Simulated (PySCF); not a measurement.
# CCSDT(Q)/STO-3G run of H4NP (SMILES N=[PH3])

What is the energy change on altering one bond length of H4NP at CCSDT(Q)/STO-3G? The job is set up through a Python script.

The calculation is run with PySCF 2.14.0.

**1. The system as given**

The species is H4NP (6 atoms), typed as a singlet with charge 0. SMILES: `N=[PH3]`. Geometry: a GFN2-xTB relaxation, a rough one for these elements and not checked as a minimum.

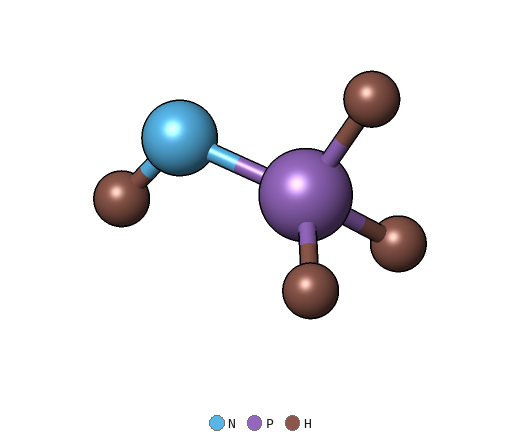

Viewed from a chosen angle; nitrogen blue, phosphorus purple, hydrogen brown.

**2. The energy at CCSDT(Q)/STO-3G**

input.py reads:

```python
from pyscf import gto, cc

mol = gto.M(
    atom='''
N    0.614450  -0.712610   0.868100
P   -0.156770   0.225050  -0.081540
H    1.035260  -1.519270   0.433750
H   -1.299680  -0.179570  -0.781270
H    0.465280   0.930830  -1.118320
H   -0.658550   1.255570   0.679280
''',
    basis='sto-3g',
    max_memory=1860,
    charge=0,
    spin=0,
    verbose=4,
)

hf = mol.RHF()
hf.conv_tol = 1e-10
hf.kernel()
if not hf.converged:
    hf = hf.newton().run(hf.mo_coeff, hf.mo_occ)

mycc = cc.CCSDT(hf, frozen=6)
mycc.kernel()
e_bracket, e_q = mycc.ccsdt_q()
energy = mycc.e_tot + e_q
print('E(%s) = %.9f' % ('CCSDT(Q)', energy))
```

Run with:

```
OMP_NUM_THREADS=1 python input.py
```

Log:

```text
PySCF version 2.14.0

[INPUT] num. atoms = 6
[INPUT] num. electrons = 26
[INPUT] charge = 0
[INPUT] spin (= nelec alpha-beta = 2S) = 0
[INPUT] symmetry False subgroup None
[INPUT] Mole.unit = angstrom
[INPUT] Symbol           X                Y                Z      unit          X                Y                Z       unit  Magmom
[INPUT]  1 N      0.614450000000  -0.712610000000   0.868100000000 AA    1.161142217239  -1.346637733626   1.640471248735 Bohr   0.0
[INPUT]  2 P     -0.156770000000   0.225050000000  -0.081540000000 AA   -0.296252364548   0.425282864333  -0.154088268197 Bohr   0.0
[INPUT]  3 H      1.035260000000  -1.519270000000   0.433750000000 AA    1.956357867717  -2.871004209268   0.819668706530 Bohr   0.0
[INPUT]  4 H     -1.299680000000  -0.179570000000  -0.781270000000 AA   -2.456039249575  -0.339338120188  -1.476386329339 Bohr   0.0
[INPUT]  5 H      0.465280000000   0.930830000000  -1.118320000000 AA    0.879251771238   1.759013768529  -2.113318519624 Bohr   0.0
[INPUT]  6 H     -0.658550000000   1.255570000000   0.679280000000 AA   -1.244479139332   2.372683430220   1.283653161895 Bohr   0.0

nuclear repulsion = 66.1910095630295
number of shells = 12
number of NR pGTOs = 54
number of NR cGTOs = 18
basis = sto-3g
ecp = {}

******** <class 'pyscf.scf.hf.RHF'> ********
method = RHF
initial guess = minao
damping factor = 0
level_shift factor = 0
DIIS = <class 'pyscf.scf.diis.CDIIS'>
diis_start_cycle = 1
diis_space = 8
diis_damp = 0
SCF conv_tol = 1e-10
SCF conv_tol_grad = None
SCF max_cycles = 50
direct_scf = True
direct_scf_tol = 1e-13
Set gradient conv threshold to 1e-05
Initial guess from minao.
init E= -392.99570587239
  HOMO = -0.219346838904266  LUMO = 0.331217740932751  gap/eV = 14.98163
cycle= 1 E= -392.706226640936  delta_E= 0.289  |g|= 0.504  |ddm|= 2.88
  HOMO = -0.0713396791346526  LUMO = 0.424007356493439  gap/eV = 13.47908
cycle= 2 E= -392.781650194572  delta_E= -0.0754  |g|= 0.235  |ddm|= 1.27
  HOMO = -0.204720314078982  LUMO = 0.442886344832064  gap/eV = 17.62227
cycle= 3 E= -392.801509020449  delta_E= -0.0199  |g|= 0.0272  |ddm|= 0.438
  HOMO = -0.211239267992944  LUMO = 0.444777232172843  gap/eV = 17.85112
cycle= 4 E= -392.802072527228  delta_E= -0.000564  |g|= 0.00637  |ddm|= 0.0896
  HOMO = -0.210536912412251  LUMO = 0.445416739329928  gap/eV = 17.84941
cycle= 5 E= -392.802118280797  delta_E= -4.58e-05  |g|= 0.00127  |ddm|= 0.0338
  HOMO = -0.211129435746943  LUMO = 0.445516874551995  gap/eV = 17.86826
cycle= 6 E= -392.802120097585  delta_E= -1.82e-06  |g|= 0.000305  |ddm|= 0.00655
  HOMO = -0.211201922487663  LUMO = 0.445526369297924  gap/eV = 17.87049
cycle= 7 E= -392.802120204762  delta_E= -1.07e-07  |g|= 3.99e-05  |ddm|= 0.00182
  HOMO = -0.211204484478989  LUMO = 0.445529263867799  gap/eV = 17.87064
cycle= 8 E= -392.802120205814  delta_E= -1.05e-09  |g|= 4.53e-06  |ddm|= 0.000138
  HOMO = -0.211205314742728  LUMO = 0.445529344036421  gap/eV = 17.87066
cycle= 9 E= -392.80212020583  delta_E= -1.57e-11  |g|= 8.84e-07  |ddm|= 1.59e-05
  HOMO = -0.211205541769379  LUMO = 0.445529448673922  gap/eV = 17.87067
Extra cycle  E= -392.802120205831  delta_E= -5.68e-13  |g|= 2.88e-07  |ddm|= 1.89e-06
converged SCF energy = -392.802120205831

******** <class 'pyscf.cc.rccsdt.RCCSDT'> ********
RCCSDT nocc = 7, nmo = 12
Allocating only the i<=j<=k part of the T3 amplitude in memory
frozen orbitals 6
max_cycle = 50
conv_tol = 1e-07
conv_tol_normt = 1e-06
diis with the T3 amplitude
diis_space = 6
diis_start_cycle = 0
diis_start_energy_diff = 1e+09
einsum_backend: numpy
_make_eris_incore_RCCSDT
blksize  7    blksize_oovv  4    blksize_oooo  4    blksize_vvvv  1

WARN: A large `blksize` is being used, which may cause large memory consumption
      for storing contraction intermediates. If memory is sufficient, consider using
      `pyscf.cc.rccsdt_highm.RCCSDT` instead.

Approximate memory usage estimate
    T3 memory                82.0 KB
    R3 memory                82.0 KB
    Symmetrized T3 memory    54.7 KB
    ERIs memory               162 KB
    T1-ERIs memory            162 KB
    Intermediates memory      162 KB
    Block workspace           172 KB
    T3 einsum buffer          172 KB
Init t2, MP2 energy = -392.893674109038  E_corr(MP2) -0.091553903207
Init E_corr(RCCSDT) = -0.0915539032073869
cycle =  1  E_corr(RCCSDT) = -0.107932175901  dE = -1.637827269402e-02  norm(d tamps) = 7.38085608e-02
cycle =  2  E_corr(RCCSDT) = -0.119925408926  dE = -1.199323302485e-02  norm(d tamps) = 3.83157813e-02
cycle =  3  E_corr(RCCSDT) = -0.120578291419  dE = -6.528824923680e-04  norm(d tamps) = 2.13106268e-02
cycle =  4  E_corr(RCCSDT) = -0.124841360801  dE = -4.263069382498e-03  norm(d tamps) = 9.86249232e-03
cycle =  5  E_corr(RCCSDT) = -0.124908497779  dE = -6.713697755398e-05  norm(d tamps) = 2.33063126e-03
cycle =  6  E_corr(RCCSDT) = -0.124806134750  dE =  1.023630283443e-04  norm(d tamps) = 1.16684817e-03
cycle =  7  E_corr(RCCSDT) = -0.124802608531  dE =  3.526218888092e-06  norm(d tamps) = 2.74255012e-04
cycle =  8  E_corr(RCCSDT) = -0.124799207352  dE =  3.401179434551e-06  norm(d tamps) = 1.35997678e-04
cycle =  9  E_corr(RCCSDT) = -0.124799759470  dE = -5.521182578627e-07  norm(d tamps) = 6.79659652e-05
cycle = 10  E_corr(RCCSDT) = -0.124801111464  dE = -1.351993292723e-06  norm(d tamps) = 1.84216176e-05
cycle = 11  E_corr(RCCSDT) = -0.124800895092  dE =  2.163710802472e-07  norm(d tamps) = 9.95138736e-06
cycle = 12  E_corr(RCCSDT) = -0.124801464044  dE = -5.689510507723e-07  norm(d tamps) = 5.04534770e-06
cycle = 13  E_corr(RCCSDT) = -0.124801625793  dE = -1.617498445877e-07  norm(d tamps) = 2.05671089e-06
cycle = 14  E_corr(RCCSDT) = -0.124801708444  dE = -8.265063489166e-08  norm(d tamps) = 9.75353752e-07
RCCSDT converged
E(RCCSDT) = -392.9269219142745   E_corr = -0.124801708444014
E_corr(same-spin) = -0.0130447151953993
E_corr(oppo-spin) = -0.111756993248615
_make_eris_incore_RCCSDT
[Q] correction =  4.853335792863e-04    (Q) correction = -8.346887021881e-06
E(CCSDT(Q)) = -392.926930261
```

Wall time 1.3 s (1 thread of Arm Neoverse V2, shared host); peak memory 0.12 GiB.

**3. The distorted shape at the same level**

calc.py reads:

```python
from pyscf import gto, scf, cc

mol = gto.M(
    atom=[
    ('N', (2.002637, -2.400386, 2.577440)),
    ('P', (-0.156770, 0.225050, -0.081540)),
    ('H', (2.423447, -3.207046, 2.143090)),
    ('H', (-1.299680, -0.179570, -0.781270)),
    ('H', (0.465280, 0.930830, -1.118320)),
    ('H', (-0.658550, 1.255570, 0.679280)),
],
    charge=0,
    basis='sto-3g',
    max_memory=1860,
    verbose=3,
)

mf = scf.RHF(mol)
mf.conv_tol = 1e-10
mf.kernel()
if not mf.converged:
    mf = mf.newton().run(mf.mo_coeff, mf.mo_occ)

mycc = cc.CCSDT(mf, frozen=6)
mycc.kernel()
e_bracket, e_q = mycc.ccsdt_q()
e_final = mycc.e_tot + e_q
print('Final energy', e_final)
```

Run with:

```
OMP_NUM_THREADS=1 python calc.py
```

Log:

```text
converged SCF energy = -392.760559100276
_make_eris_incore_RCCSDT

WARN: A large `blksize` is being used, which may cause large memory consumption
      for storing contraction intermediates. If memory is sufficient, consider using
      `pyscf.cc.rccsdt_highm.RCCSDT` instead.

RCCSDT converged
E(RCCSDT) = -392.8800201288399   E_corr = -0.1194610285638999
E_corr(same-spin) = -0.000119071407466397
E_corr(oppo-spin) = -0.119341957156434
_make_eris_incore_RCCSDT
Final energy -392.8800118136022
```

Wall time 1.3 s (1 thread of Arm Neoverse V2, shared host); peak memory 0.11 GiB.

**4. Summary of results**

At CCSDT(Q)/STO-3G, 6 core orbitals frozen:

| quantity | value |
| --- | --- |
| first shape: total energy | -392.92693 Eh |
| first shape: dipole moment (Hartree–Fock density) | 3.83 D |
| first shape: HOMO energy (Hartree–Fock orbitals) | -5.75 eV |
| first shape: LUMO energy (Hartree–Fock orbitals) | 12.12 eV |
| first shape: HOMO–LUMO gap (Hartree–Fock orbitals) | 17.87 eV |
| first shape: correlation energy (6 core orbitals frozen) | -124.8 mEh |
| first shape: T1 diagnostic | 0.018 |
| distorted shape: total energy | -392.88001 Eh |
| distorted shape: dipole moment (Hartree–Fock density) | 1.01 D |
| distorted shape: HOMO energy (Hartree–Fock orbitals) | -7.33 eV |
| distorted shape: LUMO energy (Hartree–Fock orbitals) | 5.96 eV |
| distorted shape: HOMO–LUMO gap (Hartree–Fock orbitals) | 13.29 eV |
| distorted shape: correlation energy (6 core orbitals frozen) | -119.5 mEh |
| distorted shape: T1 diagnostic | 0.004 |
| energy change with the N1–P2 bond stretched from 1.541 to 4.316 Å | 1.277 eV |

What this shows: One bond (distorted shape) is far stretched, which a spin-restricted single reference describes badly; a broken-symmetry solution may lie lower. With the N1–P2 bond stretched from 1.541 to 4.316 Å the energy rises by 1.28 eV (123 kJ/mol). The first shape isn't relaxed at this level, so the change isn't measured from a minimum. A restricted reference can't describe the breaking bond well at this length. Mulliken charges (first shape) of the mean-field density run from -0.70 on N1 to +0.87 on P2; they depend strongly on the basis.
